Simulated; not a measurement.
# CH4AlF: molecular dynamics, part 2 of 2

Purpose: to follow the molecule's vibrations and see whether its bonds hold. The start is relaxed first. Runs: 100 steps of 0.5 fs under a Nosé-Hoover thermostat at 400 K; 100 steps of 1 fs under a Langevin thermostat, set from 500 K to 1500 K by a schedule; 100 steps of 1 fs at constant energy, with velocities drawn for 300 K.

RKS r2SCAN-D4/def2-SVP.

## 9. Frames and traces

The trajectory, every 8 steps (energies from step 0):

| time (fs) | T (K) | potential energy change (meV/atom) |
| --- | --- | --- |
| 0.0 | 429 | 0.0 |
| 8.0 | 418 | 4.5 |
| 16.0 | 381 | 10.8 |
| 24.0 | 335 | 22.7 |
| 32.0 | 502 | 17.7 |
| 40.0 | 496 | 17.5 |
| 48.0 | 299 | 30.6 |
| 56.0 | 504 | 0.2 |
| 64.0 | 444 | 19.4 |
| 72.0 | 342 | 50.8 |
| 80.0 | 577 | 55.1 |
| 88.0 | 664 | 36.1 |
| 96.0 | 635 | 24.4 |
| 100.0 | 689 | 32.2 |

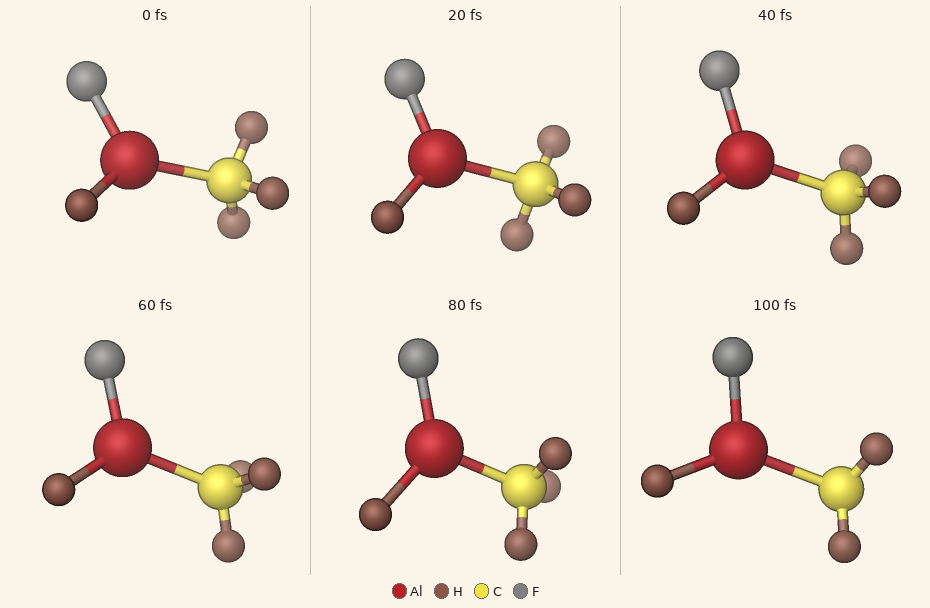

The system at six times, viewed from a chosen angle. Sticks join atoms within a bonding distance in each frame.

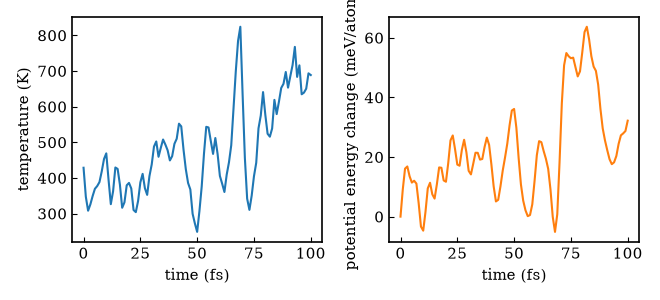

Time series of the run, each on its own scale.

## 10. Snapshots as a file

Extended XYZ, with forces in eV/Å:

```xyz
7
time_fs=12.0 T=326 dE=0.0663
Al    0.019   -0.012    0.014   -0.778   -0.392    1.037
H    -0.183   -0.317    1.617    0.100    0.256   -0.703
C     1.652   -0.017   -0.935    2.306   -0.568    1.298
H     2.107   -1.051   -0.831   -0.371    0.579    0.303
H     1.519    0.015   -1.997   -0.015    0.731   -1.133
H     2.494    0.662   -0.529   -1.198   -0.681   -0.854
F    -1.386    0.080   -0.886   -0.043    0.076    0.053
7
time_fs=25.0 T=388 dE=0.1222
Al   -0.044   -0.042    0.013    0.977   -0.062   -0.094
H    -0.127   -0.565    1.494   -0.273    0.089    0.171
C     1.682   -0.077   -0.888   -0.024    1.036    0.966
H     2.003   -1.031   -0.408    0.439    0.062   -0.869
H     1.581   -0.008   -1.974    0.039   -0.779   -0.289
H     2.439    0.714   -0.653   -0.389   -0.483    0.290
F    -1.367    0.158   -0.948   -0.769    0.136   -0.174
7
time_fs=38.0 T=449 dE=0.1856
Al   -0.059   -0.092    0.022   -0.702   -0.029   -1.644
H    -0.370   -0.604    1.435   -0.272   -0.032    0.689
C     1.704   -0.116   -0.797   -0.468   -2.232   -1.114
H     2.365   -0.949   -0.495   -0.262   -0.194    0.838
H     1.622   -0.460   -1.880   -0.053    1.272    0.621
H     2.336    0.723   -0.623    0.625    1.383   -0.382
F    -1.399    0.242   -1.020    1.131   -0.169    0.992
7
time_fs=50.0 T=249 dE=0.2528
Al   -0.102   -0.151   -0.011   -0.295    0.222   -0.230
H    -0.744   -0.471    1.456    0.506    0.031   -0.442
C     1.793   -0.209   -0.759   -3.123    1.185   -0.976
H     2.403   -0.894   -0.205    0.903   -0.557   -0.098
H     1.558   -0.348   -1.851    0.556   -0.997    0.635
H     2.144    0.822   -0.850    0.563    0.330    0.758
F    -1.386    0.305   -1.042    0.889   -0.213    0.353
7
time_fs=62.0 T=361 dE=0.1748
Al   -0.152   -0.192   -0.061    1.099   -0.347    1.246
H    -0.595   -0.479    1.481    0.160    0.029   -0.588
C     1.679   -0.250   -0.746    0.982   -1.199   -0.437
H     2.437   -0.815   -0.183   -0.350   -0.233    1.090
H     1.900   -0.837   -1.689   -0.727    1.156    0.046
H     2.195    0.725   -0.741   -0.320    0.277   -0.611
F    -1.349    0.352   -1.030   -0.844    0.317   -0.746
7
time_fs=75.0 T=405 dE=0.3720
Al   -0.148   -0.248   -0.089   -0.676    0.045   -0.326
H    -0.252   -0.681    1.405   -0.541    0.021    0.386
C     1.606   -0.343   -0.750   -0.558    0.722    0.960
H     2.009   -0.715    0.232    0.825    0.164   -1.236
H     1.763   -0.819   -1.694    0.617   -1.052   -0.498
H     1.775    0.726   -0.964    0.574    0.149    0.448
F    -1.354    0.400   -1.046   -0.241   -0.049    0.267
7
time_fs=88.0 T=664 dE=0.2528
Al   -0.190   -0.300   -0.145    0.279   -0.448   -0.278
H    -0.560   -0.822    1.200   -0.559   -0.415    1.399
C     1.552   -0.421   -0.804    2.368    0.553    1.032
H     2.389   -0.616   -0.072   -0.965   -0.068    0.262
H     1.968   -0.989   -1.609   -0.296   -0.631   -1.339
H     1.810    0.621   -1.037   -0.054    0.467   -0.482
F    -1.344    0.444   -1.033   -0.772    0.541   -0.593
7
time_fs=100.0 T=689 dE=0.2253
Al   -0.247   -0.398   -0.146   -0.184    0.501    0.268
H    -1.097   -0.852    1.225    0.854   -0.041   -0.730
C     1.675   -0.390   -0.857   -2.218   -2.052    0.685
H     2.339   -0.647   -0.014    0.282    0.218   -0.469
H     1.670   -1.178   -1.669    0.379    0.690    0.649
H     1.752    0.592   -1.277    0.562    0.924   -0.364
F    -1.333    0.527   -1.049    0.326   -0.240   -0.037
```

On run 2: The set-point goes from 500 to 1500 K in 100 fs, and the last tenth of the run averages 688 K. Such a rate, of order 10^16 K/s, is far beyond any furnace or quench, and the atoms lag the set-point. The bonding pattern survives the run.

## 11. Run 3

100 steps of 1 fs at constant energy, with velocities drawn for 300 K, from the relaxed start.

File input.yaml:

```yaml
crystal:
  periodic: [false, false, false]
  atoms:
    - { symbol: Al, position_ang: [0.030122, 0.006644, 0.018517] }
    - { symbol: H, position_ang: [-0.100016, -0.020858, 1.595467] }
    - { symbol: C, position_ang: [1.688909, 0.015253, -0.986647] }
    - { symbol: H, position_ang: [2.036678, -1.019358, -1.160817] }
    - { symbol: H, position_ang: [1.58042, 0.483237, -1.978624] }
    - { symbol: H, position_ang: [2.502294, 0.530682, -0.448997] }
    - { symbol: F, position_ang: [-1.415206, 0.004301, -0.819698] }
basis:
  gaussian: { orbitals: def2-SVP }
hamiltonian:
  xc: r2scan
  dispersion: d4
md:
  timestep: 1.0
  n_steps: 100
  ensemble: nve
  temperature: 300.0
  initial_velocities: maxwell_boltzmann
  seed: 935595
```

The run is started by

```sh
$ dft run input.yaml --threads 1 --pin off --max-ram 2048MiB --backend cpu --events-out ev --progress --plain --runs-dir out
```

Standard output (excerpt; [...] marks lines left out):

```text
Warning: RAYON_NUM_THREADS=1 ignored (pool sized by the plan → 1); use --threads N
[...]
Functional definition: r2SCAN
[...]
731 factors; their error is unknown
[...]
mean field -10410.33744618 eV, -382.5728447668 hartree, gradient 4.3e-5 eV, S^2 0.000000; 0 other end points of the search recorded, 0 dependent functions left out
[...]
reference -10410.33745716 eV, -382.5728451703 hartree; 16, 16 occupied and 50, 50 virtual orbitals, 731 factors
md step     0: t =     0.00 fs  T =   300.0 K  F+E_penalty+E_count = -10410.35713764 eV  E_kin = 0.193890 eV  conserved = -10410.16324764 eV  (24 SCF iters)
[...]
md step    12: t =    12.00 fs  T =   185.2 K  F+E_penalty+E_count = -10410.27901704 eV  E_kin = 0.119724 eV  conserved = -10410.15929286 eV  (28 SCF iters, 3 dispersion substeps)
[...]
md step    24: t =    24.00 fs  T =   130.9 K  F+E_penalty+E_count = -10410.24139182 eV  E_kin = 0.084629 eV  conserved = -10410.15676292 eV  (28 SCF iters, 3 dispersion substeps)
[...]
md step    36: t =    36.00 fs  T =   167.8 K  F+E_penalty+E_count = -10410.26688997 eV  E_kin = 0.108438 eV  conserved = -10410.15845154 eV  (28 SCF iters, 3 dispersion substeps)
[...]
md step    48: t =    48.00 fs  T =   204.6 K  F+E_penalty+E_count = -10410.29274560 eV  E_kin = 0.132215 eV  conserved = -10410.16053053 eV  (27 SCF iters, 3 dispersion substeps)
md step    49: t =    49.00 fs  T =   194.0 K  F+E_penalty+E_count = -10410.28636452 eV  E_kin = 0.125391 eV  conserved = -10410.16097388 eV  (28 SCF iters, 3 dispersion substeps)
```

## 12. More of the same log: dynamics from the start

Output, continued (excerpt; [...] marks lines left out):

```text
md step    50: t =    50.00 fs  T =   143.9 K  F+E_penalty+E_count = -10410.25170746 eV  E_kin = 0.092978 eV  conserved = -10410.15872970 eV  (28 SCF iters, 3 dispersion substeps)
[...]
md step    62: t =    62.00 fs  T =   119.2 K  F+E_penalty+E_count = -10410.23451910 eV  E_kin = 0.077047 eV  conserved = -10410.15747196 eV  (27 SCF iters, 3 dispersion substeps)
[...]
md step    74: t =    74.00 fs  T =   182.2 K  F+E_penalty+E_count = -10410.27847738 eV  E_kin = 0.117783 eV  conserved = -10410.16069466 eV  (26 SCF iters, 3 dispersion substeps)
[...]
md step    86: t =    86.00 fs  T =   165.3 K  F+E_penalty+E_count = -10410.26579979 eV  E_kin = 0.106838 eV  conserved = -10410.15896219 eV  (28 SCF iters, 3 dispersion substeps)
[...]
md step   100: t =   100.00 fs  T =   118.9 K  F+E_penalty+E_count = -10410.23671560 eV  E_kin = 0.076840 eV  conserved = -10410.15987544 eV  (25 SCF iters, 3 dispersion substeps)
Total energy: -10410.23672656 eV, -382.5691433891 hartree
Atom 0 at     0.039016     0.002487     0.046152 Å, force    -0.695700    -0.102943    -0.733558 eV/Å
Atom 1 at    -0.077881    -0.240013     1.580034 Å, force    -0.082765     0.048432     0.353055 eV/Å
Atom 2 at     1.662073     0.032259    -0.983674 Å, force     0.510263     0.398434    -0.878089 eV/Å
Atom 3 at     1.975572    -1.026031    -1.085127 Å, force     0.408058     0.036706     0.527664 eV/Å
Atom 4 at     1.468555     0.241323    -2.068076 Å, force    -0.019191     0.417559     0.585323 eV/Å
Atom 5 at     2.510173     0.692628    -0.621879 Å, force    -0.658523    -0.842386    -0.331615 eV/Å
Atom 6 at    -1.403286     0.015677    -0.850104 Å, force     0.537857     0.044198     0.477220 eV/Å
Dipole moment:     0.367757     0.038081     0.067602 e Å
```

Run time: 3.7 min. Hardware: 1 thread of Intel Xeon Platinum 8259CL at 2.50GHz (Skylake/Cascade Lake), shared host; peak memory 0.14 GiB.

## 13. What the atoms did

The trajectory, every 8 steps (energies from step 0):

| time (fs) | T (K) | potential energy change (meV/atom) | total energy change (meV/atom) |
| --- | --- | --- | --- |
| 0.0 | 300 | 0.0 | 0.00 |
| 8.0 | 79 | 21.6 | 1.19 |
| 16.0 | 169 | 12.4 | 0.28 |
| 24.0 | 131 | 16.5 | 0.93 |
| 32.0 | 177 | 11.5 | 0.16 |
| 40.0 | 81 | 21.3 | 1.05 |
| 48.0 | 205 | 9.2 | 0.39 |
| 56.0 | 114 | 18.0 | 0.79 |
| 64.0 | 124 | 16.6 | 0.38 |
| 72.0 | 171 | 12.6 | 0.74 |
| 80.0 | 173 | 12.3 | 0.61 |
| 88.0 | 115 | 17.8 | 0.73 |
| 96.0 | 220 | 7.6 | 0.24 |
| 100.0 | 119 | 17.2 | 0.48 |

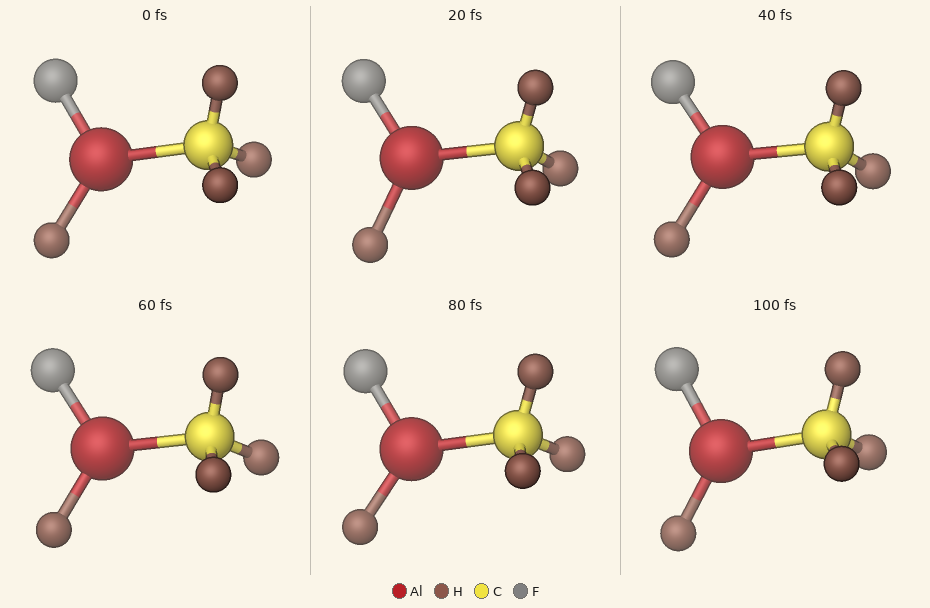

Six frames of the run, seen from a chosen angle. Sticks join atoms within a bonding distance in each frame.

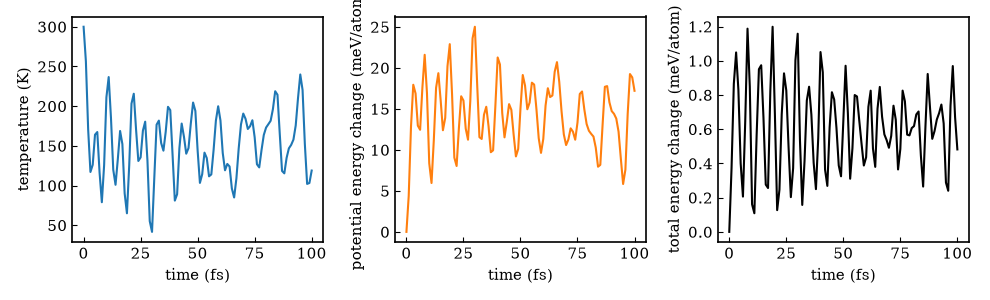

Time series of the run, each on its own scale.

## 14. Frames from the trajectory

Positions (Å) and forces (eV/Å):

```xyz
7
time_fs=12.0 T=185 dE=0.0781
Al    0.019    0.018    0.004    0.838   -0.145   -0.273
H     0.039   -0.158    1.548   -0.231    0.033    0.438
C     1.713    0.014   -0.977    0.404    1.313   -0.093
H     2.009   -1.029   -1.102    0.165   -0.471   -0.103
H     1.655    0.467   -2.007    0.083   -0.319    0.691
H     2.573    0.517   -0.417   -0.966   -0.483   -0.546
F    -1.428   -0.002   -0.806   -0.293    0.071   -0.112
7
time_fs=25.0 T=135 dE=0.1121
Al    0.041    0.019   -0.009   -0.757   -0.265    0.024
H    -0.080   -0.199    1.570    0.075    0.132   -0.180
C     1.712    0.018   -0.970    1.097    1.142   -0.419
H     1.998   -1.043   -1.078    0.185   -0.085    0.158
H     1.745    0.426   -2.034   -0.134   -0.234    1.175
H     2.534    0.544   -0.343   -1.017   -0.796   -0.933
F    -1.455   -0.003   -0.797    0.552    0.106    0.175
7
time_fs=38.0 T=195 dE=0.0696
Al    0.035    0.007   -0.026   -0.141   -0.038    0.837
H    -0.141   -0.083    1.580    0.185    0.029   -0.404
C     1.719    0.024   -0.969    0.462   -0.851    0.339
H     2.090   -1.054   -0.995   -0.406    0.897   -0.383
H     1.702    0.482   -1.968    0.073   -0.272   -0.109
H     2.506    0.519   -0.374   -0.084    0.204    0.031
F    -1.448    0.004   -0.780   -0.090    0.030   -0.311
7
time_fs=50.0 T=144 dE=0.1054
Al    0.022   -0.006   -0.021    0.709    0.091    0.176
H    -0.023    0.047    1.544   -0.109   -0.045    0.247
C     1.734    0.023   -0.955   -0.667   -2.012   -0.633
H     2.150   -1.023   -1.161   -0.314    0.994    0.624
H     1.673    0.417   -1.958   -0.158    0.572   -0.713
H     2.448    0.601   -0.406    0.907    0.446    0.624
F    -1.445    0.013   -0.784   -0.368   -0.048   -0.326
7
time_fs=62.0 T=119 dE=0.1226
Al    0.036   -0.013    0.001   -0.374    0.134   -0.545
H    -0.016    0.103    1.560   -0.126   -0.071    0.279
C     1.724    0.015   -0.979   -0.700   -1.693    0.516
H     2.238   -0.982   -1.059   -0.524    0.514   -0.314
H     1.597    0.496   -1.927    0.038    0.168   -1.187
H     2.419    0.591   -0.421    0.960    1.025    0.912
F    -1.458    0.019   -0.807    0.726   -0.077    0.338
7
time_fs=75.0 T=161 dE=0.0934
Al    0.033   -0.012    0.011   -0.299    0.093    0.075
H    -0.140    0.042    1.607    0.149   -0.058   -0.301
C     1.699    0.016   -0.985   -0.833    1.007   -0.103
H     2.134   -0.941   -1.141    0.779   -1.418    0.326
H     1.640    0.379   -2.019   -0.319    0.444   -0.048
H     2.378    0.669   -0.427    0.446   -0.021    0.038
F    -1.425    0.020   -0.811    0.077   -0.048    0.013
7
time_fs=88.0 T=115 dE=0.1244
Al    0.021   -0.005    0.018    0.790    0.048    0.963
H    -0.129   -0.112    1.618    0.045    0.018   -0.348
C     1.673    0.021   -0.995    0.378    2.040    0.345
H     2.083   -0.967   -0.961    0.314   -1.286   -0.558
H     1.483    0.418   -2.025    0.325   -0.589    0.440
H     2.530    0.621   -0.542   -1.011   -0.253   -0.336
F    -1.390    0.017   -0.818   -0.841    0.022   -0.506
7
time_fs=100.0 T=119 dE=0.1204
Al    0.039    0.003    0.046   -0.696   -0.103   -0.734
H    -0.078   -0.240    1.580   -0.083    0.048    0.353
C     1.662    0.032   -0.984    0.510    0.398   -0.878
H     1.976   -1.026   -1.085    0.408    0.037    0.528
H     1.469    0.241   -2.068   -0.019    0.418    0.585
H     2.510    0.693   -0.622   -0.658   -0.842   -0.332
F    -1.403    0.016   -0.850    0.538    0.044    0.477
```

Reading of run 3. The temperature starts at 300 K and averages 153 K in the second half, where it ranges from 85 to 240 K. About half is expected from a start at a minimum: kinetic energy passes into potential energy until both shares match. The total energy strays from its start by at most 1.20 meV/atom, 8.5 % of the mean kinetic energy, which is poor: the step of 1 fs is too long for the fastest motion. The bonds all hold.

## 15. What came out

What follows sums up all 2 parts.

| quantity | value |
| --- | --- |
| relaxation of the start | 4 moves, 0.050 eV lower |
| run 1: length | 100 steps of 0.5 fs |
| run 1: temperature, first and last step | 400 and 316 K |
| run 1: temperature, second half | mean 219 K, from 95 to 359 K |
| run 1: potential energy, second half | +23 meV/atom from this run's first step |
| run 1: largest change of the conserved energy | 0.13 meV/atom |
| run 1: bonds formed or broken | 0 |
| run 2: length | 100 steps of 1 fs |
| run 2: temperature, first and last step | 429 and 689 K |
| run 2: temperature, second half | mean 550 K, from 249 to 824 K |
| run 2: potential energy, second half | +29 meV/atom from this run's first step |
| run 2: bonds formed or broken | 0 |
| run 3: length | 100 steps of 1 fs |
| run 3: temperature, first and last step | 300 and 119 K |
| run 3: temperature, second half | mean 153 K, from 85 to 240 K |
| run 3: potential energy, second half | +14 meV/atom from this run's first step |
| run 3: largest change of the total energy | 1.20 meV/atom |
| run 3: bonds formed or broken | 0 |

**Reading.** Mean temperatures of the second halves: 219 K, 550 K, 153 K. No bond formed or broke in any run. A run of 100 fs with 7 atoms shows the motion but fixes no equilibrium value. The nuclei move classically, without zero-point motion, which matters most for hydrogen.
